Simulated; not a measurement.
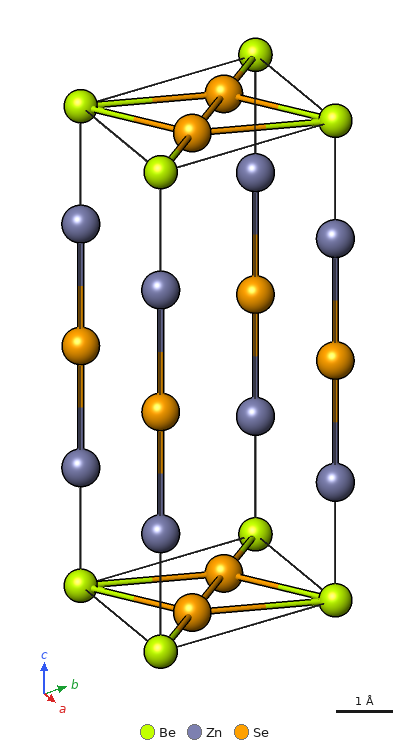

A ball-and-stick rendering, viewed slightly off an axis. Lines trace the edges of the conventional unit cell. Cell: a = 4.71 Å, b = 4.71 Å, c = 8.99 Å, α = 90.00°, β = 90.00°, γ = 120.00°.

Starting structure: a random cell made by a generator, so it need not be a real form of the compound. Earlier steps of the study may have refined or changed the cell and positions. An electronic-structure calculation with the program was run on it.

Question: What structure is drawn here?

Answer: The stoichiometry is BeZn₂Se₃. The atoms follow space group P6/mmm (No. 191); the Bravais lattice is primitive hexagonal. It has 6 atoms to the cell (1 Be, 2 Zn, 3 Se). Se takes two kinds of site: 2c with three Be and three Se (about 2.7 Å to Be, 2.7 Å to Se); 1b with two Zn in a linear arrangement at about 2.3 Å. Not all metal-metal contacts are counted.

Theory: DFT PBE, scalar-relativistic, plane waves, PAW. Numerical settings: a plane-wave cutoff of 420 eV, 12×12×4 k-points, Gaussian smearing of 0.1 eV, no spin polarisation.

Question: Classify it as metallic or gapped, with the value.

Answer: A metal: bands cross the Fermi level.

Question: What charge does Bader's analysis assign to each element?

Answer: Be +1.21 e; Zn +0.12 e; Se -0.68 to -0.39 e.

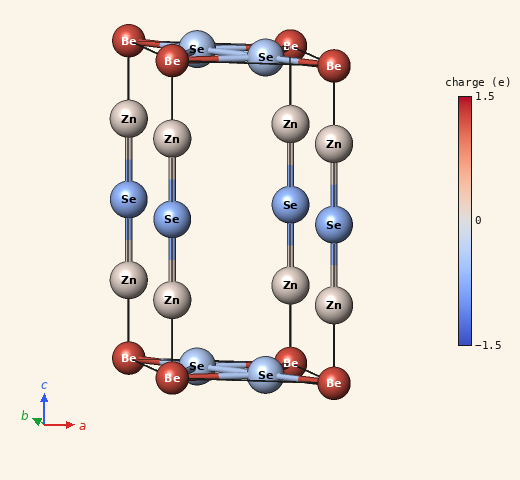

The atoms coloured by those charges. The run's cell of 6 atoms is drawn.

Question: Is this the optimised geometry for these settings?

Answer: Yes. All forces vanish to within 0.01 eV/Å. The pressure is 0.0 GPa, close to zero.

The PBE single point behind this (6 atoms in its input) took 2.4 min (wall time) on one thread of Intel Xeon at 2.7 GHz, with a peak memory of 0.94 GiB. Command: `dft run input.yaml --threads 1 --pin off --max-ram 2560MiB --backend cpu --events-out ev --progress --plain --runs-dir out`. The host was shared, so the time is rough. The program was a development build.
